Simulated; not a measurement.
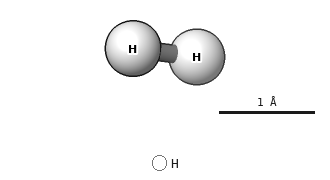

*The input geometry (ball-and-stick view, seen at a tilt).*

**H₂: geometry relaxation**

System: H₂.
Method: RKS PBE-D4/def2-SVPD.

**Input**
```yaml
crystal:
  periodic: [false, false, false]
  atoms:
    - { symbol: H, position_ang: [0.0, 0.0, -0.02378] }
    - { symbol: H, position_ang: [0.0, 0.0, 0.74378] }
basis:
  gaussian: { orbitals: def2-SVPD }
hamiltonian:
  xc: pbe
  dispersion: d4
output:
  forces: true
relax:
  f_tol: 0.003
  max_steps: 120
```

Machine: 1 thread of Intel Xeon @ 2.50GHz (Skylake/Cascade Lake), 192 GiB of memory available, shared host.

Run as:
```bash
dft run input.yaml --threads 1 --pin off --max-ram 2560MiB --backend cpu --events-out ev --progress --plain --runs-dir out
```

**Output**
```
The last accepted step is kept in [file] (removed where the run ends without a failure and the disk answers)
Engine: dft, x86_64-unknown-linux-gnu
Functional definition: PBE
  parameter kappa = 0.804
  parameter beta = 0.06672455060314922
  exchange = pbe_x(kappa = kappa, mu = beta*pi^2/3)
  correlation = pbe_c(beta = beta)
128 factors; their error is unknown
mean field evaluation 1: about -31.3466 eV, gradient 7.3e0 eV
mean field evaluation 2: about -31.5605 eV, gradient 2.3e0 eV
mean field evaluation 4: about -31.5845 eV, gradient 1.3e-2 eV
mean field evaluation 8: about -31.5826 eV, gradient 7.4e-6 eV
mean field -31.58257058 eV, -1.1606380614 hartree, gradient 7.4e-6 eV, S^2 0.000000; 0 other end points of the search recorded, 0 dependent functions left out
the calculation of the forces begins
reference -31.58258486 eV, -1.1606385863 hartree; 1, 1 occupied and 15, 15 virtual orbitals, 128 factors
relax step   1: F+E_penalty+E_count = -31.58460386 eV  Δ(F+E_penalty+E_count) = +0.000e0 eV  max|allowed force component| = 3.363e-3 eV/Å  Δτ_max = 0.0000 Å  (16 SCF iters, accepted)
these checks for a lower state are left out or cut short: starts, cluster_reference, orbital_swaps, neighbouring_geometries, increment
128 factors; their error is unknown
mean field -31.58257065 eV, -1.1606380638 hartree, gradient 1.5e-6 eV, S^2 0.000000; 0 other end points of the search recorded, 0 dependent functions left out
the calculation of the forces begins
reference -31.58258493 eV, -1.1606385888 hartree; 1, 1 occupied and 15, 15 virtual orbitals, 128 factors
relax step   2: F+E_penalty+E_count = -31.58460402 eV  Δ(F+E_penalty+E_count) = -1.669e-7 eV  max|allowed force component| = 8.107e-5 eV/Å  Δτ_max = 0.0001 Å  (11 SCF iters, accepted)
128 factors; their error is unknown
mean field evaluation 16: about -31.5844 eV, gradient 3.2e-2 eV
mean field -31.58257065 eV, -1.1606380638 hartree, gradient 1.2e-6 eV, S^2 0.000000; 1 other end points of the search recorded, 0 dependent functions left out
the calculation of the forces begins
reference -31.58258493 eV, -1.1606385888 hartree; 1, 1 occupied and 15, 15 virtual orbitals, 128 factors
Total energy: -31.58461831 eV, -1.1607133140 hartree
Atom 0 at     0.000000    -0.000000    -0.023831 Å, force     0.000000    -0.000000     0.000081 eV/Å
Atom 1 at    -0.000000     0.000000     0.743831 Å, force     0.000000     0.000000    -0.000081 eV/Å
Dipole moment:    -0.000000    -0.000000    -0.000000 e Å
```

**Trajectory as extended XYZ (Å, eV, eV/Å), 2 frames, from step=1 to step=2**
```
2
Properties=species:S:1:pos:R:3:forces:R:3 step=1 energy=-31.58460
H     0.0000    0.0000   -0.0238    0.0000   0.0000  -0.0034
H     0.0000    0.0000    0.7438    0.0000   0.0000   0.0034
2
Properties=species:S:1:pos:R:3:forces:R:3 step=2 energy=-31.58460
H     0.0000    0.0000   -0.0238    0.0000   0.0000   0.0001
H     0.0000    0.0000    0.7438    0.0000   0.0000  -0.0001
```

**Results in brief**

| quantity | value |
| --- | --- |
| outcome | converged |
| total energy | −31.5846 eV |
| mean-field energy | −31.5826 eV |
| largest force (length of the vector) at the end | under 0.001 eV/Å |
| peak memory | 0.085 GiB |

The run behind this (2 atoms in its input) took 0.48 s of wall time on one thread of Intel Xeon Platinum 8259CL (Skylake/Cascade Lake). The machine was shared, so the time is rough. The program was a development build.
